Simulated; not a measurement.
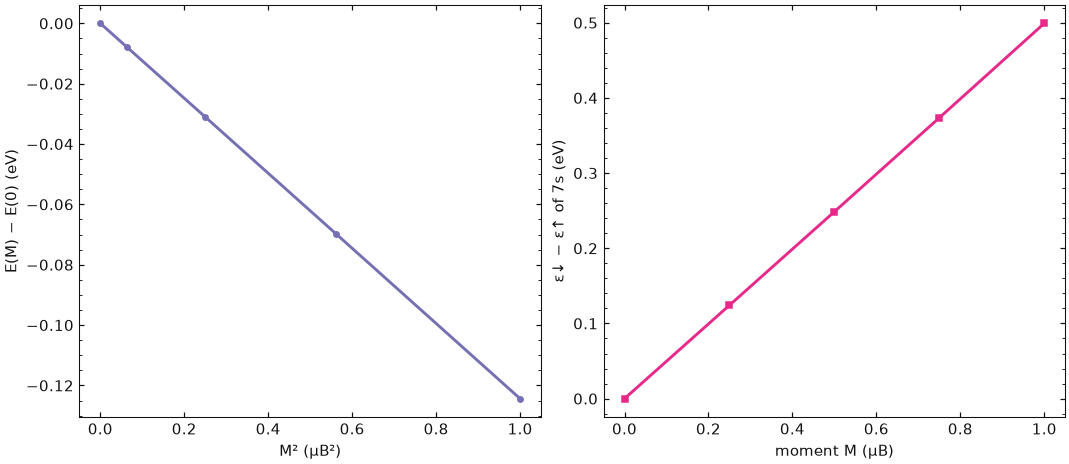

For Rg in [Rn] 5f14 6d10 7s1, the spin moment of the 7s shell is fixed at a series of values. Theory: scalar-relativistic Kohn-Sham, LDA (Slater exchange, Perdew-Wang correlation), spin-polarised, spherical densities, finite nucleus (computed with the in-house radial solver). The plot shows the energy and the exchange splitting.

> What is the spin-polarisation energy, and which exchange integral follows?

The energy falls with the moment, to −0.124 eV at M = 1 μB, the largest moment run; with one electron or hole in the shell the exact energy would hardly depend on M, so most of the fall is the functional's fractional-spin error. A fit E = −I M²/4 gives an exchange integral I of about 0.50 eV, and the exchange splitting grows nearly in proportion to M, to 0.499 eV (0.50 eV per μB).

Timing: 5 timed runs behind this took 0.44 to 0.47 s of wall time each (median 0.45 s), on one thread (processor not recorded).
